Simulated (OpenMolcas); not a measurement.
**Excited-state calculation of SiH4O (part 1 of 3)**

System: SiH4O, multiplicity 3.
Method: MC-PDFT (ftPBE)/aug-cc-pVDZ (OpenMolcas 26.06).

The geometry is that of the parent species in another charge or spin state. The geometry comes from this level: PBE0-D4/def2-TZVP.

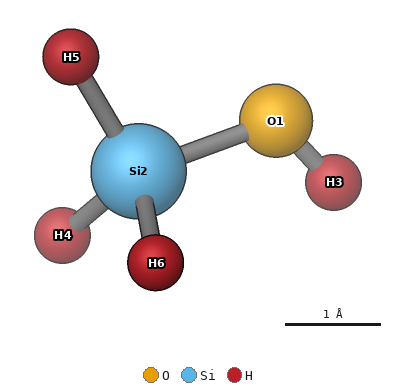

**Figure 1.** The input geometry (ball-and-stick view, seen at a tilt; atoms are numbered from 1 in the order of the input). Bond lengths as drawn: H–O 0.96 Å, H–Si 1.48 to 1.49 Å and O–Si 1.65 Å.

Input file
```
* H4OSi MC-PDFT

&GATEWAY
 Coord
 6
 angstrom
 O        0.636700      -1.030300       0.419000
 Si      -0.035700       0.346500      -0.187000
 H        0.069100      -1.629200       0.904700
 H       -1.128300       0.045700      -1.152800
 H        1.060500       1.064900      -0.875600
 H       -0.602300       1.202400       0.891700
 Basis = aug-cc-pVDZ
 Group = NoSym
 RICD

&SEWARD

&RASSCF
 FileOrb = $CurrDir/step2.RasOrb
 Spin = 3
 Nactel = 4 0 0
 Inactive = 11
 Ras2 = 5
 CIRoot = 5 5 1
 OrbListing = Nothing

&MCPDFT
 KSDFT = FT:PBE
```

Launched with:
```bash
export MOLCAS_MEM=1860
pymolcas step3.inp > step3.log
```

Log
```
--- Start Module: gateway ---

                                              &GATEWAY

                       available to each process: 1.9 GB of memory, 1 thread

++    Symmetry information:
      ---------------------

                    Character Table for C1

                             E
                    a        1  x, y, xy, Rz, z, xz, Ry, yz, Rx, I
--

++    Basis set information:
      ----------------------

      Basis set label: O.AUG-CC-PVDZ.........

      Electronic valence basis set:
      ------------------
      Associated Effective Charge   8.000000 au
      Associated Actual Charge      8.000000 au
      Nuclear Model: Point charge

      Shell  nPrim  nBasis  Cartesian Spherical Contaminant
         s      10       4        X
         p       5       3        X
         d       2       2                 X

      Basis set label: SI.AUG-CC-PVDZ.........

      Electronic valence basis set:
      ------------------
      Associated Effective Charge  14.000000 au
      Associated Actual Charge     14.000000 au
      Nuclear Model: Point charge

      Shell  nPrim  nBasis  Cartesian Spherical Contaminant
         s      13       5        X
         p       9       4        X
         d       2       2                 X

      Basis set label: H.AUG-CC-PVDZ.........

      Electronic valence basis set:
      ------------------
      Associated Effective Charge   1.000000 au
      Associated Actual Charge      1.000000 au
      Nuclear Model: Point charge

      Shell  nPrim  nBasis  Cartesian Spherical Contaminant
         s       5       3        X
         p       2       2        X
--

++    Molecular structure info:
      -------------------------

                    ************************************************
                    **** Cartesian Coordinates / bohr, angstrom ****
                    ************************************************

     Center  Label                x              y              z                     x              y              z
        1      O1               1.203189      -1.946985       0.791795              0.636700      -1.030300       0.419000
        2      SI2             -0.067463       0.654790      -0.353379             -0.035700       0.346500      -0.187000
        3      H3               0.130580      -3.078742       1.709635              0.069100      -1.629200       0.904700
        4      H4              -2.132178       0.086360      -2.178476             -1.128300       0.045700      -1.152800
        5      H5               2.004055       2.012369      -1.654644              1.060500       1.064900      -0.875600
        6      H6              -1.138182       2.272207       1.685069             -0.602300       1.202400       0.891700

                    ***************************************
                    *    InterNuclear Distances / bohr    *
                    ***************************************

               1 O1            2 SI2           3 H3            4 H4            5 H5            6 H6
    1 O1       0.000000
    2 SI2      3.113714        0.000000
    3 H3       1.809363        4.270188        0.000000
    4 H4       4.907308        2.813741        5.500487        0.000000
    5 H5       4.722599        2.797767        6.383392        4.592639        0.000000
    6 H6       4.907294        2.813849        5.499365        4.548948        4.592913        0.000000

                    *******************************************
                    *    InterNuclear Distances / angstrom    *
                    *******************************************

               1 O1            2 SI2           3 H3            4 H4            5 H5            6 H6
    1 O1       0.000000
    2 SI2      1.647706        0.000000
    3 H3       0.957473        2.259686        0.000000
    4 H4       2.596836        1.488968        2.910732        0.000000
    5 H5       2.499092        1.480514        3.377946        2.430320        0.000000
    6 H6       2.596828        1.489025        2.910138        2.407200        2.430465        0.000000

                    **************************************
                    *    Valence Bond Angles / degree    *
                    **************************************
                          Atom centers                 Phi
                      4 H4       2 SI2      5 H5       109.86
                      4 H4       2 SI2      6 H6       107.87
                      5 H5       2 SI2      6 H6       109.86
--

            Nuclear Potential Energy             64.75489176 au

--- Stop Module: gateway /rc=_RC_ALL_IS_WELL_ ---

--- Start Module: seward ---

                                              &SEWARD

                       available to each process: 1.9 GB of memory, 1 thread

               SEWARD will generate:
                  Multipole Moment integrals up to order  2
                  Kinetic Energy integrals
                  Nuclear Attraction integrals (point charge)
                  One-Electron Hamiltonian integrals
                  Velocity integrals
                  Orbital angular momentum around (  0.3377  -0.2400   0.0487 )
                  Velocity quadrupole around (  0.3377  -0.2400   0.0487 )
                  RI decomposed two-electron repulsion integrals stored Cholesky style
                   - acCD auxiliary basis
                   - CD Threshold:   1.00E-04

                   Integrals are discarded if absolute value <: 1.00E-14
                   Integral cutoff threshold is set to       <: 1.00E-16

            Nuclear Potential Energy             64.75489176 au

      Basis set specifications :
      Symmetry species         a
      Basis functions           86

--- Stop Module: seward /rc=_RC_ALL_IS_WELL_ ---

--- Start Module: rasscf ---

                                              &RASSCF

                       available to each process: 1.9 GB of memory, 1 thread

      Header of the ONEINT file:
      --------------------------

      OrdInt status: non-squared

      Cartesian coordinates in angstrom:
      -----------------------------------------------------
      No.  Label        X            Y            Z
      -----------------------------------------------------
       1   O1         0.63670000  -1.03030000   0.41900000
       2   SI2       -0.03570000   0.34650000  -0.18700000
       3   H3         0.06910000  -1.62920000   0.90470000
       4   H4        -1.12830000   0.04570000  -1.15280000
       5   H5         1.06050000   1.06490000  -0.87560000
       6   H6        -0.60230000   1.20240000   0.89170000
      -----------------------------------------------------
      Nuclear repulsion energy =   64.75489176

++    Wave function specifications:
      -----------------------------

      Number of closed shell electrons          22
      Number of electrons in active shells       4
      Max number of holes in RAS1 space          0
      Max nr of electrons in RAS3 space          0
      Number of inactive orbitals               11
      Number of active orbitals                  5
      Number of secondary orbitals              70
      Spin quantum number                      1.0
      State symmetry                             1
--

++    Orbital specifications:
      -----------------------

      Symmetry species                           1
                                                 a
      Frozen orbitals                            0
      Inactive orbitals                         11
      Active orbitals                            5
      RAS1 orbitals                              0
      RAS2 orbitals                              5
      RAS3 orbitals                              0
      Secondary orbitals                        70
      Deleted orbitals                           0
      Number of basis functions                 86
--

++    CI expansion specifications:
      ----------------------------

      Number of CSFs                            45
      Number of determinants                    50
      Number of root(s) required                 5
      Root chosen for geometry opt.              5
      CI roots used                              1     2     3     4     5
      weights                                0.200 0.200 0.200 0.200 0.200
      highest root included in the CI            5
      max. size of the explicit Hamiltonian     45
--

++    Optimization specifications:
      ----------------------------

      RASSCF algorithm: LK RI/DF
      Maximum number of macro iterations       200
      Maximum number of SX iterations          100
      Threshold for RASSCF energy            1.000E-08
      Threshold for max MO rotation          1.000E-01
      Threshold for max BLB element          1.000E-04
      Level shift parameter                  5.000E-01
      Make Quasi-Newton update
--

      The MO-coefficients are taken from the file:
      step2.RasOrb
      Title: RASSCF average (pseudo-natural) orbitals

      Total molecular charge    0.00

      ************************************************************************************************************************
      *                                            Wave function control section                                             *
      ************************************************************************************************************************

                                         RASSCF iterations: Energy and convergence statistics
                                         ----------------------------------------------------

          iter iter root      energy       change     param      element    value   shift minimum  type update hh:mm:ss
 Nr of preliminary CI iterations:   1
        1   1   15    0  -365.80664062    0.00E+00   9.16E-02   16  59 1  3.17E-02*  0.53   0.00    SX    NO    0:00:00
        2   1   10    0  -365.82433343   -1.77E-02* -4.54E-02   16  59 1  1.37E-02*  0.51   0.00    SX    NO    0:00:00
        3   1    6    0  -365.82967282   -5.34E-03*  3.55E-02   16  38 1 -6.24E-03*  0.50   0.00    SX    NO    0:00:00
        4   1    6    0  -365.83188539   -2.21E-03*  3.27E-02   16  20 1  4.48E-03*  0.49   0.00    SX    NO    0:00:00
        5   1    6    0  -365.83303779   -1.15E-03*  4.17E-02   16  20 1  4.01E-03*  0.49   2.50    LS   YES    0:00:00
        6   1    6    0  -365.83403917   -1.00E-03*  4.61E-02   16  20 1  3.34E-03*  0.49   2.32    LS   YES    0:00:00
        7   1    6    0  -365.83451908   -4.80E-04* -3.74E-02   12  59 1 -2.72E-03*  0.49   1.23    QN   YES    0:00:00
        8   1    6    0  -365.83488849   -3.69E-04* -4.88E-02   16  20 1  1.99E-03*  0.49   2.50    LS   YES    0:00:00
        9   1    6    0  -365.83519620   -3.08E-04* -5.66E-02   10  12 1 -1.76E-03*  0.49   2.12    QN   YES    0:00:00
       10   1    6    0  -365.83552550   -3.29E-04* -3.80E-02   12  59 1  1.44E-03*  0.49   1.74    LS   YES    0:00:00
       11   1    6    0  -365.83559640   -7.09E-05* -9.70E-03   12  59 1  2.24E-03*  0.49   1.11    QN   YES    0:00:00
       12   1    6    0  -365.83570069   -1.04E-04* -1.37E-02   12  59 1  1.17E-03*  0.49   2.50    LS   YES    0:00:00
       13   1    6    0  -365.83578785   -8.72E-05* -1.79E-02   16  19 1 -8.01E-04*  0.49   1.75    QN   YES    0:00:00
       14   1    6    0  -365.83585933   -7.15E-05* -2.07E-02   12  59 1 -1.09E-03*  0.49   1.83    QN   YES    0:00:00
       15   1    6    0  -365.83591580   -5.65E-05*  1.84E-02   12  59 1 -8.81E-04*  0.49   1.76    QN   YES    0:00:00
       16   1    6    0  -365.83595486   -3.91E-05*  1.28E-02   10  12 1  6.09E-04*  0.49   1.71    QN   YES    0:00:00
       17   1    6    0  -365.83598051   -2.57E-05* -8.86E-03   10  12 1  5.52E-04*  0.49   1.72    QN   YES    0:00:00
       18   1    5    0  -365.83599825   -1.77E-05* -7.60E-03   12  59 1  5.50E-04*  0.49   1.71    QN   YES    0:00:00
       19   1    6    0  -365.83601018   -1.19E-05* -5.94E-03   12  59 1  3.61E-04*  0.49   1.65    QN   YES    0:00:00
       20   1    5    0  -365.83601718   -6.99E-06* -4.69E-03   15  17 1 -2.04E-04*  0.49   1.61    QN   YES    0:00:00
       21   1    5    0  -365.83602117   -3.99E-06* -4.31E-03   15  17 1 -1.72E-04*  0.49   1.66    QN   YES    0:00:00
       22   1    5    0  -365.83602377   -2.60E-06* -4.24E-03   12  59 1 -1.72E-04*  0.49   1.71    QN   YES    0:00:00
       23   1    5    0  -365.83602562   -1.85E-06* -3.86E-03    8  16 1  1.27E-04*  0.49   1.71    QN   YES    0:00:00
       24   1    5    0  -365.83602690   -1.29E-06*  3.22E-03    9  16 1  9.84E-05   0.49   1.70    QN   YES    0:00:00
       25   1    5    0  -365.83602779   -8.85E-07*  2.37E-03   12  59 1  7.37E-05   0.49   1.69    QN   YES    0:00:00
       26   1    5    0  -365.83602836   -5.70E-07*  1.40E-03   16  59 1  7.09E-05   0.49   1.62    QN   YES    0:00:00
       27   1    5    0  -365.83602867   -3.10E-07* -6.63E-04    8  16 1 -4.80E-05   0.49   1.56    QN   YES    0:00:00
       28   1    4    0  -365.83602881   -1.46E-07*  3.68E-04    9  16 1 -3.18E-05   0.49   1.56    QN   YES    0:00:00
       29   1    4    0  -365.83602889   -7.31E-08*  3.28E-04   16  59 1 -2.04E-05   0.49   1.61    QN   YES    0:00:00
       30   1    4    0  -365.83602893   -3.98E-08* -2.42E-04   16  59 1 -1.85E-05   0.49   1.57    QN   YES    0:00:00
       31   1    4    0  -365.83602895   -1.90E-08* -1.31E-04    8  16 1  1.39E-05   0.49   1.50    QN   YES    0:00:00
       32   1    4    0  -365.83602895   -7.75E-09   1.11E-04    9  16 1  7.07E-06   0.49   1.51    QN   YES    0:00:00
      Convergence after 32 iterations
       33   1    4    0  -365.83602896   -3.47E-09   1.11E-04   16  59 1  4.93E-06   0.49   1.51    QN   YES    0:00:00

      ************************************************************************************************************************
                                                      Wave function printout:
                       occupation of active orbitals, and spin coupling of open shells (u,d: Spin up or down)
      ************************************************************************************************************************

      Note: transformation to natural orbitals
      has been made, which may change the order of the CSFs.

      printout of CI-coefficients larger than  0.05 for root  1
      energy=    -365.860687
      conf/sym  11111     Coeff  Weight
             1  2uu00  -0.99372 0.98747
            27  uuu0d  -0.05493 0.00302
            39  0uu02   0.06505 0.00423

      printout of CI-coefficients larger than  0.05 for root  2
      energy=    -365.854243
      conf/sym  11111     Coeff  Weight
             2  u2u00  -0.98794 0.97602
             7  u200u   0.09867 0.00974
            13  02u0u   0.11327 0.01283

      printout of CI-coefficients larger than  0.05 for root  3
      energy=    -365.834299
      conf/sym  11111     Coeff  Weight
             4  2u0u0   0.99194 0.98394
            30  uu0ud   0.07050 0.00497
            43  0u0u2  -0.06229 0.00388

      printout of CI-coefficients larger than  0.05 for root  4
      energy=    -365.831196
      conf/sym  11111     Coeff  Weight
             2  u2u00   0.07411 0.00549
             6  u20u0  -0.84690 0.71725
             7  u200u   0.51722 0.26751
            22  020uu   0.09047 0.00819

      printout of CI-coefficients larger than  0.05 for root  5
      energy=    -365.799718
      conf/sym  11111     Coeff  Weight
             2  u2u00  -0.06601 0.00436
             6  u20u0  -0.51880 0.26915
             7  u200u  -0.84949 0.72163
            22  020uu   0.05243 0.00275

      Natural orbitals and occupation numbers for root  1
      sym 1:   1.989847   1.000000   1.000144   0.000342   0.009667

      Natural orbitals and occupation numbers for root  2
      sym 1:   0.999998   1.999040   1.000220   0.000180   0.000562

      Natural orbitals and occupation numbers for root  3
      sym 1:   1.989116   1.000001   0.000537   0.999690   0.010655

      Natural orbitals and occupation numbers for root  4
      sym 1:   1.000213   1.998906   0.000677   0.999963   0.000240

      Natural orbitals and occupation numbers for root  5
      sym 1:   1.000441   1.998502   0.000147   0.000930   0.999979

      ************************************************************************************************************************
      *                                                    Final results                                                     *
      ************************************************************************************************************************

++    Final optimization conditions:
      ------------------------------

      Average CI energy                            -365.83602896
      RASSCF energy for state  5                   -365.79971833
      Super-CI energy                                -0.00000000
      RASSCF energy change                           -0.00000000
      Max change in MO coefficients              -4.331E-04
      Max non-diagonal density matrix element     1.105E-04
      Maximum BLB matrix element                  4.927E-06
      (orbital pair  16,  59 in symmetry   1)
      Norm of electronic gradient            9.917E-02
--

      Final state energy(ies):
      ------------------------

::    RASSCF root number  1 Total energy:   -365.86068736
::    RASSCF root number  2 Total energy:   -365.85424346
::    RASSCF root number  3 Total energy:   -365.83429921
::    RASSCF root number  4 Total energy:   -365.83119643
::    RASSCF root number  5 Total energy:   -365.79971833
      Von Neumann Entropy (Root   1) =  1.04660

      Mulliken population analysis for root number:  1
      -----------------------------------------------

++    Molecular charges:
      ------------------

      Mulliken charges per centre
      ---------------------------

                O1      SI2     H3      H4      H5      H6
      Total    8.8891 13.5868  0.7649  0.8778  1.0031  0.8782

      N-E     -0.8891  0.4132  0.2351  0.1222 -0.0031  0.1218

      Total electronic charge=   26.000000

      Total            charge=   -0.000000
--

      Expectation values of various properties for root number:  1
      -----------------------------------------------------------
```

Run time: a run of the OpenMolcas calculation behind this (6 atoms in its input) took 17 s (wall time) on one thread of AMD EPYC 7R43 (Zen 3). The host was shared, so the time is rough.
